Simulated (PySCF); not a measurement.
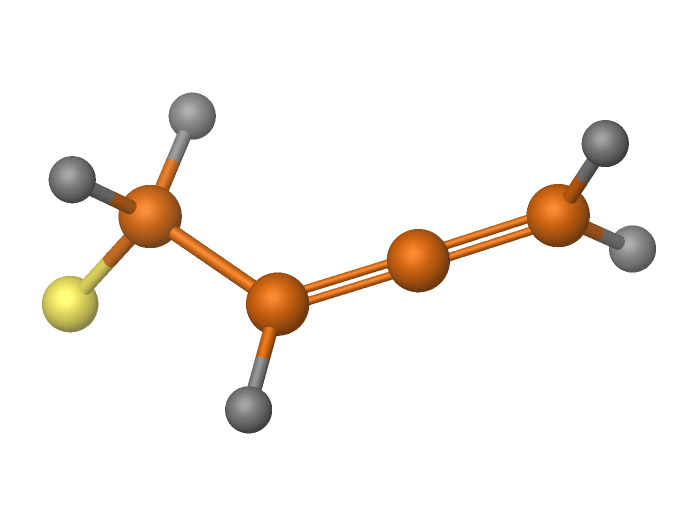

A ball-and-stick model of a molecule. Multiple sticks mark multiple bonds (one Kekulé form). Colours: carbon orange, fluorine yellow, hydrogen grey.

Identify the structure.

Formula C₄H₅F. Its SMILES string is `C=C=CCF`. It has no ring. Among its groups: C–F bond. This geometry has C1 symmetry. Coordination: 2 C trigonal planar; 1 C linear; 1 C tetrahedral.

The parts below concern this one geometry. Atoms keep their numbers from picture to picture. The geometry was computed by an optimisation with PBE0-D3(BJ)/def2-SVP. No frequency run is at hand to confirm it as a minimum.

### Shape

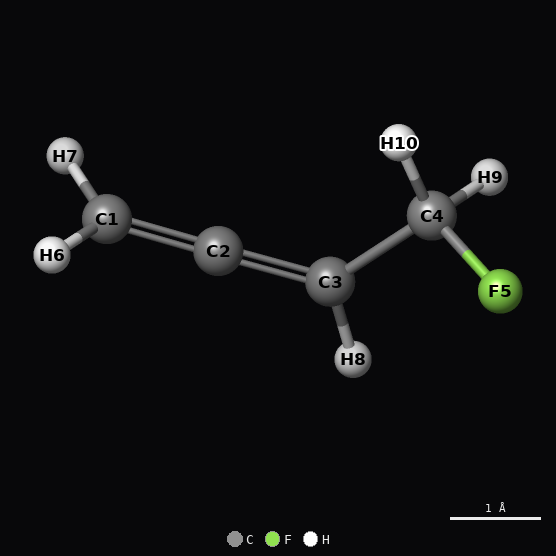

No frequency run is at hand to confirm it as a minimum.

List the bonds and their lengths.

```json
{"bond": "C1–C2", "length (Å)": "1.307", "order": "double"}
{"bond": "C1–H6", "length (Å)": "1.095", "order": "single"}
{"bond": "C1–H7", "length (Å)": "1.095", "order": "single"}
{"bond": "C2–C3", "length (Å)": "1.310", "order": "double"}
{"bond": "C3–C4", "length (Å)": "1.497", "order": "single"}
{"bond": "C3–H8", "length (Å)": "1.097", "order": "single"}
{"bond": "C4–F5", "length (Å)": "1.374", "order": "single"}
{"bond": "C4–H9", "length (Å)": "1.105", "order": "single"}
{"bond": "C4–H10", "length (Å)": "1.102", "order": "single"}
```

### Levels of theory compared

No frequency run is at hand to confirm it as a minimum. Program: PySCF 2.14.0.

At this fixed geometry, give HOMO energy (eV) at these levels: BHandHLYP/aug-pcX-1 (pcseg-1 on H); PBE0/def2-SVPD; PBE0/def2-SVPD in acetonitrile (IEF-PCM); PBE0/def2-SVPD in cyclohexane (IEF-PCM); PBE0/pcSseg-1 in acetonitrile (IEF-PCM); PBE0/pcSseg-1 in cyclohexane (IEF-PCM).

```csv
level,HOMO energy (eV)
BHandHLYP/aug-pcX-1 (pcseg-1 on H),−8.90
PBE0/def2-SVPD,−7.85
PBE0/def2-SVPD in acetonitrile (IEF-PCM),−7.75
PBE0/def2-SVPD in cyclohexane (IEF-PCM),−7.79
PBE0/pcSseg-1 in acetonitrile (IEF-PCM),−7.73
PBE0/pcSseg-1 in cyclohexane (IEF-PCM),−7.77
```

### Polarisability

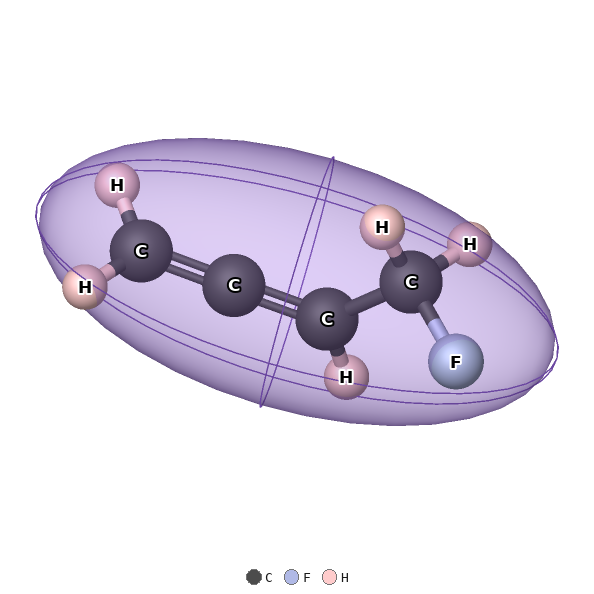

The ellipsoid shows the static dipole polarisability: its half-axes are proportional to the principal values. No frequency run is at hand to confirm it as a minimum. Level of theory: PBE0/def2-SVPD in cyclohexane (IEF-PCM) (PySCF 2.14.0).

How large and how anisotropic is the polarisability?

Answer. Principal values 43.1, 45.1, 92.0 bohr³; mean 60.1 bohr³ (8.90 Å³); anisotropy 47.8 bohr³, so the longest axis is 2.13 times the shortest.

### Excitation

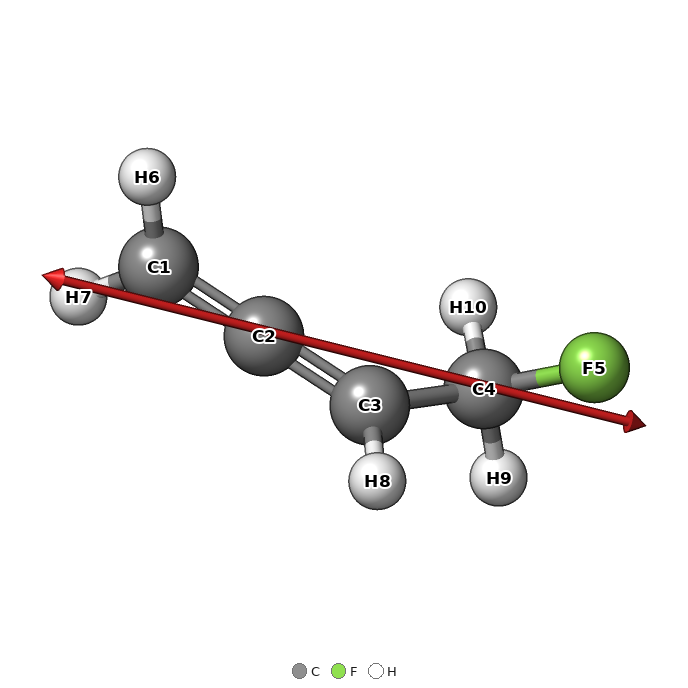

The double arrow shows the direction of the transition dipole to excited singlet state 5 (its length means nothing). No frequency run is at hand to confirm it as a minimum. Method: TDDFT PBE0/def2-SVPD, vertical, gas phase, core orbitals frozen in the response (PySCF 2.14.0).

Give its energy, strength and character.

Answer. 7.50 eV (165 nm), oscillator strength 0.23, mainly HOMO−1 → LUMO+2 (weight 0.73); transition dipole 2.82 D.

Time and hardware: 7 timed runs behind this (inputs of 10 atoms) needed 9.5 to 18 s of wall time each (median 15 s), on one thread (processor not recorded). Among them: PBE0/pcSseg-1 NMR shielding (2 runs), 9.5 to 11 s each; TDDFT PBE0/def2-SVPD (3 runs), 14 to 18 s each; PBE0-D3(BJ)/def2-SVP geometry optimisation, 16 s. This isn't a like-for-like benchmark.
